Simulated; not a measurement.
# WC (Fm-3m): from the cell to its phonons

Task: relax WC (Fm-3m), then find its harmonic phonons.

Main program and level: unnamed code; DFT PBEsol, scalar-relativistic, plane waves, PAW.

## (1) The starting structure

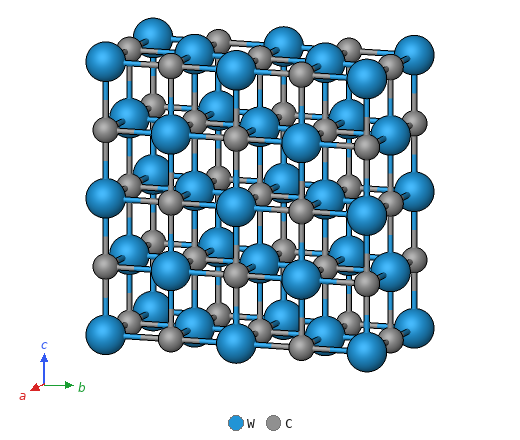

Start, viewed from a free direction; tungsten blue, carbon grey. 1×2×2 cells are drawn. This picture shows the conventional cell, with its axes. Some periodic images of atoms are drawn too.

## (2) Rough relaxation

A rough relaxation comes first, because large forces or stress need no tight tolerances yet.

Input file input.yaml:

```yaml
crystal:
  lattice:
    - [0.0, 2.192684, 2.192684]
    - [2.192684, 0.0, 2.192684]
    - [2.192684, 2.192684, 0.0]
  atoms:
    - { symbol: W, position: [0.0, 0.0, 0.0] }
    - { symbol: C, position: [0.5, 0.5, 0.5] }
kpoints:
  mp_grid: { grid: [8, 8, 8] }
hamiltonian:
  xc: pbesol
scf:
  occupations: { method: gaussian, width: 0.1 }
output:
  forces: true
  stress: true
  eigenvalues: true
relax:
  adjacent_minimum: "off"
  f_tol: 0.05
  max_steps: 80
  cell: { stress_tol: 0.5 }
```

Run with:

```console
dft run input.yaml --threads 4 --pin off --max-ram 7168MiB --backend cpu --events-out ev --progress --plain --runs-dir out
```

Numbers of over 12 decimals in the logs are rounded to 6 here.

The program printed:

```text
The last accepted step is kept in <dir> (removed where the run ends without a failure and the disk answers)
Engine: dft, aarch64-unknown-linux-gnu
Pseudopotentials: kind: paw
Pseudopotential: W, paw, valence charge 14, recommended cutoff 420 eV (normal), W.paw
Pseudopotential: C, paw, valence charge 4, recommended cutoff 420 eV (normal), C.paw
Functional definition: PBEsol
  exchange = pbesol_x
[...]
--- Relaxed structure (3 steps of the walk, 3 accepted, 1 SCFs on fresh bases) ---
  F+E_penalty+E_count = -10502.81429053 eV   max|allowed force component| = 1.611e-30 eV/Å   (the final SCF, on the basis selected at the relaxed cell)
  cell:  # Å, volume = 20.5430 Å³
    - [0, 2.173759, 2.173759]
    - [2.173759, 0, 2.173759]
    - [2.173759, 2.173759, 0]
  atoms:
    - { symbol: W, position: [0, 0, 0] }
    - { symbol: C, position: [0.5, 0.5, 0.5] }
[key lines of the parts left out:]
SCF converged after 7 iterations
Free energy (F): -10502.814291 eV
Fermi energy:    22.393174 eV
P = ⅓ Tr σ = -0.2726 GPa (-2.726 kbar)
```

Run time: 1.4 s. Hardware: 4 threads of Arm Neoverse V2, shared host; peak memory 0.28 GiB.

The steps of the relaxation:

| step | energy less that of the first step (eV) | largest force component (eV/Å) | pressure (GPa) | volume (Å³) |
| --- | --- | --- | --- | --- |
| 1 | 0.0000 | 0.0000 | -9.79 | 21.08 |
| 2 | -0.0148 | 0.0000 | 5.08 | 20.27 |
| 3 | -0.0183 | 0.0000 | -0.22 | 20.54 |
| 4* | -0.0172 | 0.0000 | -0.27 | 20.54 |

Relaxation steps marked * repeat the geometry before them on a plane-wave basis chosen anew for their cell, so energy and pressure can jump there.

Forces are held to the 48 operations that the run works with; a distortion that breaks them can't arise in this run.

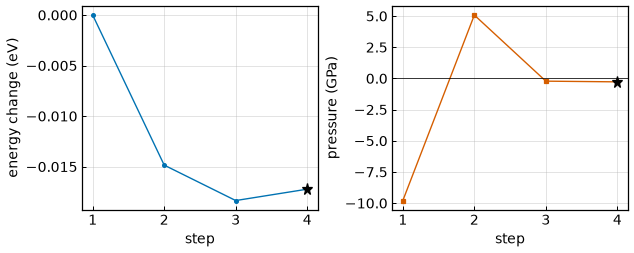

Energy and pressure along the relaxation. Stars mark steps on a basis chosen anew.

| conventional cell, symmetrised | before | after | change |
| --- | --- | --- | --- |
| a (Å) | 4.385 | 4.348 | -0.9 % |
| b (Å) | 4.385 | 4.348 | -0.9 % |
| c (Å) | 4.385 | 4.348 | -0.9 % |
| volume (Å³/atom) | 10.54 | 10.27 | -2.6 % |

The relaxed structure:

```xyz
2
Lattice="0.0000 2.1738 2.1738 2.1738 0.0000 2.1738 2.1738 2.1738 0.0000" Properties=species:S:1:pos:R:3 pbc="T T T"
W     0.0000    0.0000    0.0000
C     2.1738    2.1738    2.1738
```

Numbers from this step:

| Property | Result |
| --- | --- |
| pressure | -0.2726 GPa |
| volume per atom | 10.27 Å³ |
| gap on the k-mesh | 0 eV |

In this step the volume went from 10.54 to 10.27 Å³/atom.

## (3) Relaxation

The cell and atoms are relaxed, since residual forces and stress would shift the frequencies.

input.yaml, the sections that differ from step 2:

```yaml
crystal:
  lattice:
    - [0.0, 2.1737591709, 2.1737591709]
    - [2.1737591709, 0.0, 2.1737591709]
    - [2.1737591709, 2.1737591709, 0.0]
  atoms:
    - { symbol: W, position: [0.0, 0.0, 0.0] }
    - { symbol: C, position: [0.5, 0.5, 0.5] }
kpoints:
  mp_grid: { grid: [16, 16, 16] }
relax:
  adjacent_minimum: "off"
  f_tol: 0.005
  max_steps: 80
  cell: { stress_tol: 0.05 }
# hamiltonian, scf, output: as in step 2
```

The program printed:

```text
[...]
Crystal: 2 atoms, lattice volume = 20.543 Å³
Basis set: ecut = 420 eV, 411 PW (Γ), exchange–correlation on 48×48×48 points (8 copies of the dense FFT grid, shifted against one another)
Bands: 13, of which v1, the nominal top of the filled ones, is band 9 counted from 1 (8 counted from 0)
Symmetry: 48 space group operations
[...]
k-points: 145 of 4096
[...]
k-point 144: bands = [... 5 lower, 15.8288, 16.1051, 16.1051, 22.8069, 22.8069, 24.6950, 25.9122, 27.4783, ... 4 higher]
--- Relaxed structure (3 steps of the walk, 3 accepted, 1 SCFs on fresh bases) ---
[...]
cell:  # Å, volume = 20.5126 Å³
    - [0, 2.172685, 2.172685]
    - [2.172685, 0, 2.172685]
    - [2.172685, 2.172685, 0]
  atoms:
    - { symbol: W, position: [0, 0, 0] }
    - { symbol: C, position: [0.5, 0.5, 0.5] }
[key lines of the parts left out:]
SCF converged after 7 iterations
Free energy (F): -10502.828185 eV
Fermi energy:    22.335757 eV
P = ⅓ Tr σ = -0.0041 GPa (-0.041 kbar)
```

The job ended after 3.7 s (4 threads; peak memory 0.35 GiB).

Little changed from the start: no atom moved by 0.005 Å and no cell edge by 0.1 %.

Numbers from this step:

```yaml
pressure: -0.004068 GPa
volume_per_atom: 10.26 Å³
```

In this step the volume went from 10.27 to 10.26 Å³/atom.

## (4) Tight relaxation

Phonons need a cell at rest on their own settings, so the relaxation is repeated with tight tolerances on forces and stress on the k mesh and occupations of the first response run.

input.yaml, the sections that differ from step 3:

```yaml
crystal:
  lattice:
    - [0.0, 2.1726853743, 2.1726853743]
    - [2.1726853743, 0.0, 2.1726853743]
    - [2.1726853743, 2.1726853743, 0.0]
  atoms:
    - { symbol: W, position: [0.0, 0.0, 0.0] }
    - { symbol: C, position: [0.5, 0.5, 0.5] }
scf:
  occupations: { method: methfessel_paxton, width: 0.15 }
relax:
  adjacent_minimum: "off"
  f_tol: 0.001
  max_steps: 60
  cell: { stress_tol: 0.01 }
# kpoints, hamiltonian, output: as in step 3
```

The program printed:

```text
[...]
Crystal: 2 atoms, lattice volume = 20.513 Å³
Basis set: ecut = 420 eV, 411 PW (Γ), exchange–correlation on 48×48×48 points (8 copies of the dense FFT grid, shifted against one another)
Bands: 13, of which v1, the nominal top of the filled ones, is band 9 counted from 1 (8 counted from 0)
Symmetry: 48 space group operations
[...]
k-points: 145 of 4096
[...]
k-point 144: bands = [... 5 lower, 15.8301, 16.1065, 16.1065, 22.8087, 22.8087, 24.6969, 25.9143, 27.4806, ... 4 higher]
--- Relaxed structure (3 steps of the walk, 3 accepted, 1 SCFs on fresh bases) ---
[...]
cell:  # Å, volume = 20.5111 Å³
    - [0, 2.172632, 2.172632]
    - [2.172632, 0, 2.172632]
    - [2.172632, 2.172632, 0]
  atoms:
    - { symbol: W, position: [0, 0, 0] }
    - { symbol: C, position: [0.5, 0.5, 0.5] }
[key lines of the parts left out:]
SCF converged after 3 iterations
Free energy (F): -10502.825610 eV
Fermi energy:    22.342013 eV
P = ⅓ Tr σ = 0.0004 GPa (0.004 kbar)
```

The job ended after 3.2 s (4 threads; peak memory 0.35 GiB; 11 s of CPU time).

Little changed from the start: no atom moved by 0.005 Å and no cell edge by 0.1 %.

This step gave:

- pressure: 3.92e-4 GPa

The forces vanish by symmetry and the pressure is 0.000 GPa, within the tolerances set. The cell now holds 10.26 Å³/atom.

## (5) Modes at Γ

The zone centre comes first: it holds the modes that light can see, as far as symmetry allows. No field response is asked, since the mesh shows no gap.

input.yaml, the sections that differ from step 4:

```yaml
crystal:
  lattice:
    - [0.0, 2.1726318679, 2.1726318679]
    - [2.1726318679, 0.0, 2.1726318679]
    - [2.1726318679, 2.1726318679, 0.0]
  atoms:
    - { symbol: W, position: [0.0, 0.0, 0.0] }
    - { symbol: C, position: [0.5, 0.5, 0.5] }
output:
  eigenvalues: true
phonons:
  method: dfpt
# kpoints, hamiltonian, scf: as in step 4
# relax: removed
```

The program printed:

```text
[...]
Crystal: 2 atoms, lattice volume = 20.511 Å³
Basis set: ecut = 420 eV, 411 PW (Γ), exchange–correlation on 48×48×48 points (8 copies of the dense FFT grid, shifted against one another)
Bands: 13, of which v1, the nominal top of the filled ones, is band 9 counted from 1 (8 counted from 0)
Symmetry: 48 space group operations
k-points: 349 of 4096 (irreducible under 8 space group operations, time reversal used)
[...]
SCF iter   1: F=—  HF=-10502.827429 eV  |F-HF|=—  |Δ(HF+E_count)|=         —  Δρ=6.87e-3  dr2=8.32e-3  ethr=1.77e-3  ⟨swp⟩=5.0  Hψ=49198  notcnv=0  defer=236
[...]
SCF iter   7: F=-10502.825610 eV  HF=-10502.825610 eV  |F-HF|=9.09e-12  |Δ(HF+E_count)|=  2.36e-11  S|Δr|=    0.00e0  Δρ=2.71e-7  dr2=7.04e-12  ethr=1.00e-12  ⟨swp⟩=10.0  Hψ=28566  notcnv=0
SCF 1 converged in 7 iterations: F = -10502.825610 eV  dr2 = 7.04e-12
[...]
DFPT response loops at Γ: preconditioner auto → Kerker (q_TF=auto, 2.670 Å⁻¹) (partly filled bands, converged f_vac=0.000); β = 1.00, the filter's whole step (`scf.mixing.beta` (0.50) is not read by the response loops under this deck's `scf.mixing.preconditioner`; to damp them name `kerker` or `kerker_dos`, under which they read `scf.mixing.beta`, and type it under 1.00, their step now; both keys bind the ground state too); Broyden in place of MSR1
SCF converged after 7 iterations
[...]
Free energy (F): -10502.825610 eV
[...]
Internal energy: -10502.825172 eV  (E = F + TS)
E sigma→0 (E₀):  -10502.825501 eV
Entropy (-TS):   -0.000438 eV (-0.219 meV/atom)
Fermi energy:    22.342013 eV
[...]
--- Band table (eV; the first three rows and the last of 349) ---
  k-point 0: bands = [... 5 lower, 19.4296, 19.4296, 19.4296, 21.2272, 21.2272, 21.2272, 21.2989, 21.2989, ... 4 higher]
  k-point 1: bands = [... 5 lower, 19.0203, 19.3434, 19.3434, 20.2416, 20.2416, 21.4101, 22.5940, 22.5940, ... 4 higher]
  k-point 2: bands = [... 5 lower, 18.1237, 18.6345, 18.6345, 20.1523, 20.1523, 21.7111, 24.0506, 24.0506, ... 4 higher]
  k-point 348: bands = [... 5 lower, 15.8301, 16.1065, 16.1065, 22.8087, 22.8087, 24.6969, 25.9143, 27.4806, ... 4 higher]
--- Phonons (Γ-DFPT): 2 representative perturbations + reference, on 349 of 4096 k-points (Σ response iterations 6) ---
  k mesh reduced under 8 symmetry operations, with k and −k counted as one. Each operation leaves every solved perturbation unchanged. A smaller set is not used because it would not reduce the number of displacements times k-points to solve
  ASR residual: 1.393e-4 → 0.000e0 eV/Å²; symmetrization residual: 5.670e-7 eV/Å²
  ASR residual per site (eV/Å²): 5.34e-5 1.39e-4
  Γ frequencies (cm⁻¹): 0.00 0.00 0.00 413.03 413.03 413.03
  non-analytic LO–TO correction: not included (Born effective charges unavailable; polar crystals: no LO–TO splitting at Γ)
```

It took 8.2 s on 4 threads; peak memory 0.57 GiB; 29 s of CPU time.

The column dr2 measures how far the density is from self-consistency, as an energy; F and HF (Harris–Foulkes) agree once it is small.

This step gave:

```
sum-rule residual before enforcement                    : 1.39e-4 eV/Å²
point group                                             : m-3m
highest optical mode at the zone centre (no LO-TO term) : 413.0 cm⁻¹
lowest optical zone-centre mode                         : 413.0 cm⁻¹
```

Patterns of degenerate modes are one choice out of their space. Modes at Γ, with each element's share of the kinetic energy:

| mode | frequency (cm⁻¹) | symmetry | W % | C % |
| --- | --- | --- | --- | --- |
| 1 | 0.0 | acoustic | 94 | 6 |
| 2 | 0.0 | acoustic | 94 | 6 |
| 3 | 0.0 | acoustic | 94 | 6 |
| 4 | 413.0 | T1u | 6 | 94 |
| 5 | 413.0 | T1u | 6 | 94 |
| 6 | 413.0 | T1u | 6 | 94 |

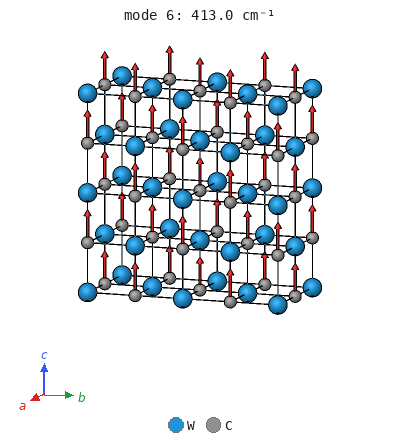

Displacement patterns of mode 6 at Γ; arrows are exaggerated. 1×2×2 conventional cells are drawn. Some periodic images of atoms are drawn too.

Before it was imposed, the acoustic sum rule was missed by 1.4e-4 eV/Å². Small misses are needed for a sound result but don't prove that mesh and cutoff are converged. The lowest optical mode is real, 413 cm⁻¹.

[end of part 1 of 2]

[Logs are printed without paths, hosts, clocks, repeated set-up lines and the standing remarks that a program may print on its own settings, such as how far it seeks lower states.]

[Hosts, paths, dates, database ids (printed as entryN), source tags and the programs' standing remarks are cut or masked in the printed files.]
